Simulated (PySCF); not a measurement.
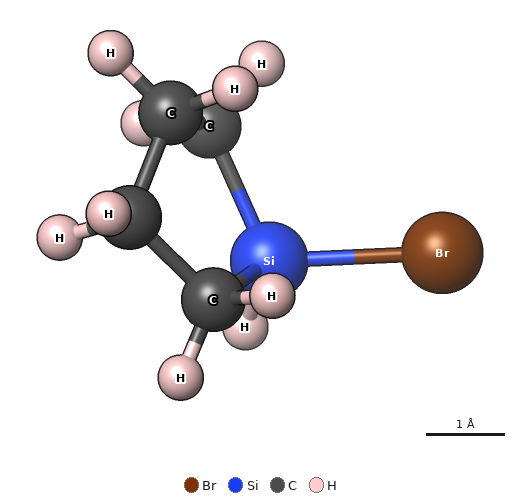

*The structure as given in the input (ball-and-stick view, seen at a tilt).*

Bond lengths as drawn: Br–Si 2.23 Å, C–C 1.53 Å, C–H 1.09 Å, C–Si 1.90 Å and H–Si 1.46 Å.

# C₄H₉BrSi: excited-state calculation

C₄H₉BrSi, SMILES Br[SiH]1CCCC1, computed with TDDFT PBE0/pcSseg-1, vertical, gas phase, core orbitals frozen in the response (PySCF 2.14.0).

The geometry comes from this level: GFN2-xTB. It belongs to a series of runs on one base structure; here: PBE0/pcSseg-1; 1 states.

Input:
```
{"job": {"kind": "uv", "xc": "PBE0", "basis": "pcSseg-1", "nstates": 1, "ntriplets": 0, "tda": false}, "charge": 0, "multiplicity": 1}
Br     1.266528     3.012718     0.252181
Si     0.702726     1.105695    -0.758374
C      1.342350    -0.399035     0.205925
C      0.104598    -1.291708     0.330476
C     -1.108004    -0.396979     0.581052
C     -1.132446     0.695923    -0.493137
H      1.148908     1.255845    -2.137036
H      2.161706    -0.928964    -0.276442
H      1.692139    -0.108962     1.198755
H     -0.043240    -1.839442    -0.603828
H      0.221982    -2.023800     1.131646
H     -1.010965     0.064219     1.567359
H     -2.031655    -0.978669     0.574888
H     -1.749555     1.538116    -0.183461
H     -1.569485     0.303034    -1.411914
```

The first line tells a small driver script what to run in PySCF; the rest is the geometry in Å.

Hardware: 1 CPU thread, shared host.

Command:
```bash
OMP_NUM_THREADS=1 python <driver script> task.json out
```

The program's output:
```
coarse grid: 56712 points
cycle   1  E = -3020.5819388828  dE = -6.471e-01  |g| = 7.860e-01  |ddm| = 3.540e+00
cycle   2  E = -3020.5662840823  dE =  1.565e-02  |g| = 5.845e-01  |ddm| = 8.214e-01
cycle   3  E = -3020.6285831932  dE = -6.230e-02  |g| = 1.804e-01  |ddm| = 6.223e-01
cycle   4  E = -3020.6369571032  dE = -8.374e-03  |g| = 2.676e-02  |ddm| = 1.876e-01
cycle   5  E = -3020.6370931471  dE = -1.360e-04  |g| = 7.807e-03  |ddm| = 3.573e-02
cycle   6  E = -3020.6371104181  dE = -1.727e-05  |g| = 1.437e-03  |ddm| = 1.081e-02
cycle   7  E = -3020.6371107555  dE = -3.374e-07  |g| = 4.159e-04  |ddm| = 1.903e-03
final grid: 118184 points
cycle   8  E = -3020.6371548431  dE = -7.208e-08  |g| = 4.823e-04  |ddm| = 2.084e-03
cycle   9  E = -3020.6371548377  dE =  5.354e-09  |g| = 5.403e-04  |ddm| = 9.973e-04
cycle  10  E = -3020.6371548743  dE = -3.652e-08  |g| = 3.302e-05  |ddm| = 4.880e-04
cycle  11  E = -3020.6371548745  dE = -2.669e-10  |g| = 8.306e-06  |ddm| = 4.459e-05
```

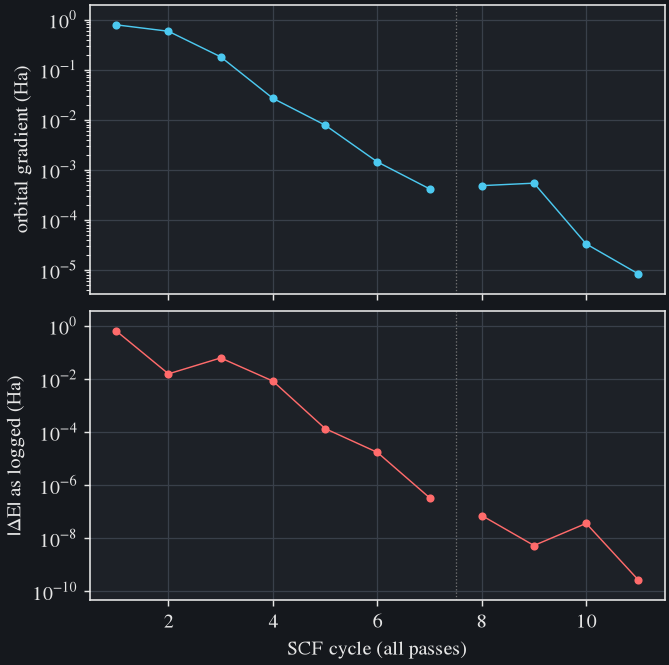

*Convergence of the self-consistent field: orbital gradient and size of the energy change against the SCF cycle. The dotted line marks the change from a coarse to the final integration grid.*

The first 7 cycles use a coarse grid, the final grid takes over at cycle 8, and the field converges after 11 cycles in all.

```
converged SCF energy = -3020.6371548745

Static polarisability (au): isotropic 79.954, principal 71.414 72.769 95.680

Singlet excitations
state   eV       nm        f      main configurations
  1   6.7529    183.6   0.00261   H->L 0.98
```

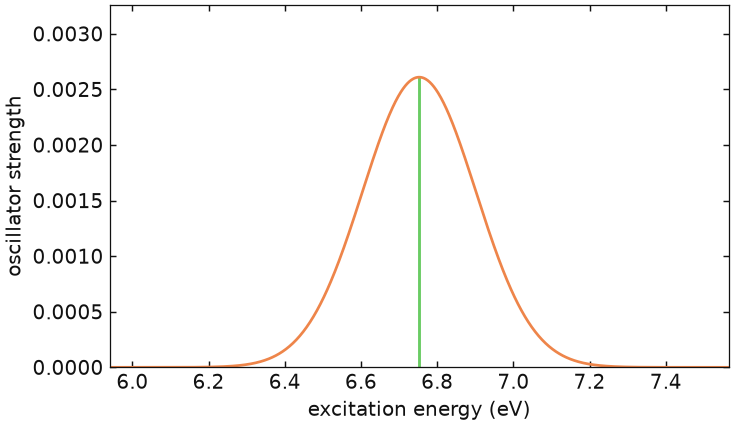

*Computed excitations as sticks (degenerate states added up, dark ones marked on the axis), with a Gaussian envelope of 0.35 eV full width at half maximum, scaled to the tallest.*

Of the 1 states the lowest lies at 6.75 eV (f = 0.003); the strongest line is at 6.75 eV, or 184 nm (f = 0.003).

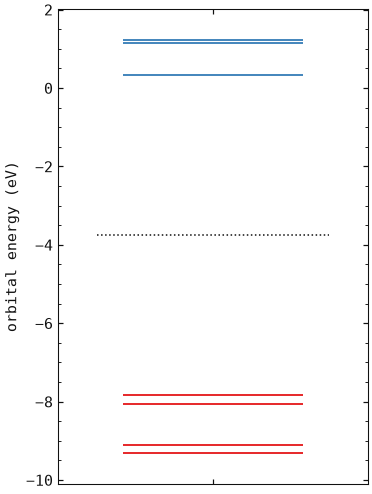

*Orbital energies near the frontier; the dotted line parts filled from empty levels, and levels within 0.02 eV of each other stand side by side.*

Highest filled −7.83 eV, lowest empty 0.34 eV, 8.17 eV apart.

Summary:

| quantity | value |
| --- | --- |
| outcome | converged |
| total energy | −3020.637155 hartree |
| HOMO | −7.83 eV |
| LUMO | 0.34 eV |
| dipole moment | 2.24 D |
| mean polarisability | 79.95 a.u. |
| lowest excitation | 6.75 eV |
| wall time | 18 s |
| peak memory | 0.88 GiB |

Notes:

Settings chosen away from the usual ones: PBE0/pcSseg-1; 1 states. Spin–orbit coupling is left out, which matters for the heavy atoms.

Hardware: one thread of Arm Neoverse V2. The machine was shared with other jobs.
